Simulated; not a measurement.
Single-point calculation, with input and output: CsPbF3

System: CsPbF3 (Pm-3m, 5 atoms in the cell).
Method: DFT, r2SCAN, plane waves, PAW, no spin polarisation.

The structure was built on a prototype by a generator; it need not be a known phase. The geometry comes from this level: r2SCAN. It belongs to a series of runs on one base structure; here: own cell.

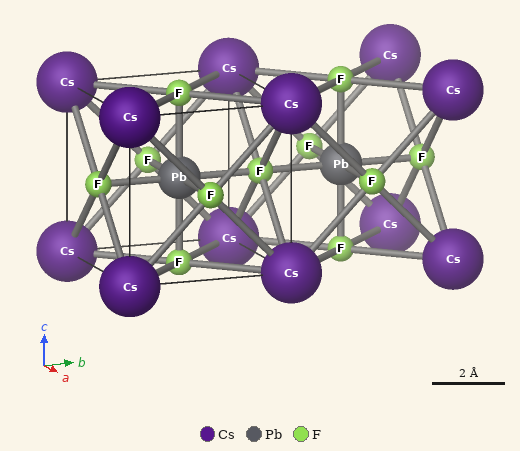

*The structure (ball-and-stick view of the cell of the calculation, repeated 1 × 2 × 1, seen slightly off an axis). An atom can appear more than once, as a periodic image.*

### Results in brief

| quantity | value |
| --- | --- |
| outcome | converged |
| space group (tolerance 0.01 Å) | Pm-3m (221) |
| electrons treated | 44 |
| free energy | −20040.8232 eV |
| Fermi energy | 5.194 eV |
| gap on the k-point mesh | 3.18 eV |
| pressure | 0.00 GPa |
| largest force (length of the vector) | under 0.001 eV/Å |
| hardware | 2 threads of Arm Neoverse V2, 24 GiB of memory available, shared host |
| wall time | 2.7 s (CPU time 5.2 s) |
| peak memory | 0.56 GiB |

### Remarks

Spin–orbit coupling is left out, which matters for Pb.

### The input
```yaml
crystal:
  lattice:
    - [4.8342992586, 0.0, 0.0]
    - [0.0, 4.8342992586, 0.0]
    - [0.0, 0.0, 4.8342992586]
  atoms:
    - { symbol: Cs, position: [0.0, 0.0, 0.0] }
    - { symbol: Pb, position: [0.5, 0.5, 0.5] }
    - { symbol: F, position: [0.5, 0.5, 0.0] }
    - { symbol: F, position: [0.5, 0.0, 0.5] }
    - { symbol: F, position: [0.0, 0.5, 0.5] }
kpoints:
  mp_grid: { grid: [4, 4, 4] }
hamiltonian:
  xc: r2scan
scf:
  occupations: { method: fixed }
  n_extra_bands: 5
output:
  forces: true
  stress: true
  eigenvalues: true
```

Command:
```bash
dft run input.yaml --threads 2 --pin off --max-ram 3686MiB --backend cpu --events-out ev --progress --plain --runs-dir out
```

### The program's output
```
scf.n_extra_bands = 5 over 22 filled bands (N_el = 44.0): the run solves 27 bands
Engine: dft, aarch64-unknown-linux-gnu
Pseudopotentials: kind: paw
Pseudopotential: Cs, paw, valence charge 9, recommended cutoff 500 eV (meta_gga), Cs.paw
Pseudopotential: Pb, paw, valence charge 14, recommended cutoff 500 eV (meta_gga), Pb.paw
Pseudopotential: F, paw, valence charge 7, recommended cutoff 500 eV (meta_gga), F.paw
Functional definition: r2SCAN
  parameter k0 = 0.174
  parameter k1 = 0.065
  parameter a1 = 4.9479
  exchange = r2scan_x(k0 = k0, k1 = k1, a1 = a1)
  correlation = r2scan_c
Crystal: 5 atoms, lattice volume = 112.980 Å³
Basis set: ecut = 500 eV, 2897 PW (Γ), exchange–correlation on 144×144×144 points (64 copies of the dense FFT grid, shifted against one another)
Bands: 27, of which v1, the nominal top of the filled ones, is band 22 counted from 1 (21 counted from 0)
Symmetry: 48 space group operations
Space group: Pm-3m (ITA 221), of the structure as read, at distance tolerance 4.8e-5 Å
k-points: 10 of 64
Non-local potential: Cs, projectors of the file, l = 0: 3, l = 1: 2, l = 2: 2, l = 3: 2
Non-local potential: Pb, projectors of the file, l = 0: 2, l = 1: 2, l = 2: 2, l = 3: 2
Non-local potential: F, projectors of the file, l = 0: 2, l = 1: 2, l = 2: 1
PAW form: soft (Blöchl's): semilocal exchange-correlation on the pseudo side does not see the compensation charge
PAW frozen core: Cs, regenerated for the run's functional (the file was generated under x = pbe(κ = 0.804, μ = 0.2195149727645171), c = pbe(β = 0.06672455060314922))
PAW frozen core: Pb, regenerated for the run's functional (the file was generated under x = pbe(κ = 0.804, μ = 0.2195149727645171), c = pbe(β = 0.06672455060314922))
PAW frozen core: F, regenerated for the run's functional (the file was generated under x = pbe(κ = 0.804, μ = 0.2195149727645171), c = pbe(β = 0.06672455060314922))
PAW one-centre angular grid: Cs, 302 points (default); XC on 160 Gauss nodes
PAW one-centre angular grid: Pb, 590 points (default); XC on 160 Gauss nodes
PAW one-centre angular grid: F, 302 points (default); XC on 160 Gauss nodes
Initial density: superposition of atomic densities (neutral atoms: chi_scale 0, normalization atom), corrected by the library's trained network
Initial wavefunctions: pseudopotential atomic-orbital guess
Functional: x = r2scan, c = r2scan; τ floored in thin density (d = 2e-4 eV/Å³)
SCF iter   1: F=—  HF=-20040.760263 eV  |F-HF|=—  |Δ(HF+E_count)|=         —  Δρ=8.50e-3  dr2=7.92e-2  dr2_τ=8.18e-2  ethr=1.77e-3  ⟨swp⟩=4.6  Hψ=1027  notcnv=0  defer=26
preconditioner: auto → Resta (q_TF=auto, 2.331 Å⁻¹)  ε∞=2.9  [insulator: Δε(μ)=3.337 eV  Ē_g=16.757 eV  n_scr=26 (ndim 8)  ℏωp=23.2 eV  f_vac=0.075  ε∞_Penn≈2.9]
SCF iter   2: F=—  HF=-20040.824957 eV  |F-HF|=—  |Δ(HF+E_count)|=   6.47e-2  Δρ=3.74e-3  dr2=7.34e-3  dr2_τ=1.65e-3  ethr=1.80e-4  ⟨swp⟩=2.6  Hψ=609  notcnv=0  defer=29
SCF iter   3: F=—  HF=-20040.823678 eV  |F-HF|=—  |Δ(HF+E_count)|=   1.28e-3  Δρ=1.39e-3  dr2=1.81e-3  dr2_τ=1.83e-4  ethr=1.67e-5  ⟨swp⟩=2.2  Hψ=407  notcnv=0  defer=28
SCF iter   4: F=—  HF=-20040.823186 eV  |F-HF|=—  |Δ(HF+E_count)|=   4.92e-4  Δρ=3.68e-4  dr2=7.03e-5  dr2_τ=1.33e-5  ethr=4.11e-6  ⟨swp⟩=2.4  Hψ=447  notcnv=0  defer=28
SCF iter   5: F=—  HF=-20040.823204 eV  |F-HF|=—  |Δ(HF+E_count)|=   1.79e-5  Δρ=5.83e-5  dr2=3.78e-6  dr2_τ=2.73e-7  ethr=1.60e-7  ⟨swp⟩=2.0  Hψ=486  notcnv=0  defer=28
SCF iter   6: F=—  HF=-20040.823206 eV  |F-HF|=—  |Δ(HF+E_count)|=   1.85e-6  Δρ=1.33e-5  dr2=1.86e-7  dr2_τ=1.22e-8  ethr=8.59e-9  ⟨swp⟩=2.0  Hψ=474  notcnv=0  defer=28
SCF iter   7: F=-20040.823206 eV  HF=-20040.823206 eV  |F-HF|=7.05e-9  |Δ(HF+E_count)|=   6.95e-8  Δρ=3.67e-6  dr2=1.51e-8  dr2_τ=5.84e-10  ethr=2.27e-10  ⟨swp⟩=11.8  Hψ=1519  notcnv=0
SCF 1 converged in 7 iterations: F = -20040.823206 eV  dr2 = 1.51e-8
  greatest PAW one-centre occupation: 0.985 electrons in one spin orbital (limit 2), on the Pb atom at site 1 (counted from 0), in its partial waves of l = 2
SCF converged after 7 iterations
Free energy (F): -20040.823206 eV
Harris-Foulkes:  -20040.823206 eV  (|F-HF|=7.05e-9)
Internal energy: -20040.823206 eV  (E = F + TS)
E sigma→0 (E₀):  -20040.823206 eV
Fermi energy:    5.194141 eV
--- Per-component energies (eV) ---
  E_band       = -256.650164
  E_kinetic    = 1052.643941
  E_local      = -3628.798496  (includes V_loc(G=0)·N_el)
  E_nonlocal   = 598.568404
  E_hartree    = 1437.707539
  E_xc         = -611.351246
  E_vxc        = -635.410633  (∫ρ·V_xc dr)
  E_paw        = -16130.858643  (= ΣΔE_a)
  E_vpaw       = -562.573516  (= ΣTr[D̂ρ^β])
  E_aug_tail   = 0.003014  (compensation charges beyond the density's cutoff)
  E_vtau       = 43.496562  (kinetic-family band-sum trace: ∫τ·v_τ [+ j·A + Jᵃ·Aᵃ] dr)
  E_ewald      = -2759.658925
  E_core_change = 0.921207  (= ΣΔE_core)
  E_smearing   = -0.000000  (= −TS)
  E_closure    = -0.000000  (closes the sum)
  Σ components = -20040.823206   (vs F -20040.823206, Δ=0.00e0)
--- Forces (eV/Å), atoms counted from 1 ---
  atom   1  Cs    -0.00000000    -0.00000000     0.00000000
  atom   2  Pb     0.00000000    -0.00000000     0.00000000
  atom   3  F      0.00000000     0.00000000    -0.00000000
  atom   4  F     -0.00000000    -0.00000000    -0.00000000
  atom   5  F      0.00000000    -0.00000000    -0.00000000
  max |Σ_I F_I| component: 1.03e-28 eV/Å
--- Stress (GPa, compression-positive) ---
        0.001504      -0.000000       0.000000
        0.000000       0.001504      -0.000000
        0.000000       0.000000       0.001504
  P = ⅓ Tr σ = 0.0015 GPa (0.015 kbar)
--- Band table (eV; the first three rows and the last of 10) ---
  k-point 0: bands = ["-18.6656", "-18.5103", "-18.5103", "-16.5058", "-11.3067", "-11.3067", "-11.3067", "-11.0494", "-11.0494", "-3.0185", "-3.0185", "-3.0185", "-0.5933", "-0.1505", "-0.1505", "-0.1505", "1.3408", "1.3408", "1.3408", "1.4656", "1.4656", "1.4656", "10.2443", "10.2785", "10.2785", "11.9968", "11.9968"]
  k-point 1: bands = ["-18.6325", "-18.5098", "-18.4996", "-16.5117", "-11.3110", "-11.3110", "-11.3066", "-11.1643", "-11.0493", "-3.0983", "-2.9728", "-2.9728", "-1.6280", "-0.1529", "-0.1529", "0.9156", "1.2968", "1.3201", "1.3201", "1.4269", "1.4269", "2.0194", "9.6328", "10.5790", "11.2738", "11.3095", "11.3095"]
  k-point 2: bands = ["-18.6003", "-18.5094", "-18.4873", "-16.5176", "-11.3153", "-11.3153", "-11.3065", "-11.2791", "-11.0493", "-3.1849", "-2.9253", "-2.9253", "-2.0083", "-0.1605", "-0.1605", "0.9523", "1.2539", "1.3109", "1.3109", "1.3809", "1.3809", "3.1344", "8.7989", "10.9180", "10.9939", "10.9939", "12.7409"]
  k-point 9: bands = ["-18.4773", "-18.4773", "-18.4773", "-16.5068", "-11.3771", "-11.3771", "-11.3242", "-11.3242", "-11.3242", "-3.8263", "-3.2021", "-3.2021", "-3.2021", "1.2319", "1.2319", "1.2319", "1.3605", "1.3605", "1.6240", "1.6240", "1.6240", "5.1941", "8.3789", "8.3789", "8.3789", "13.8567", "13.8567"]
```
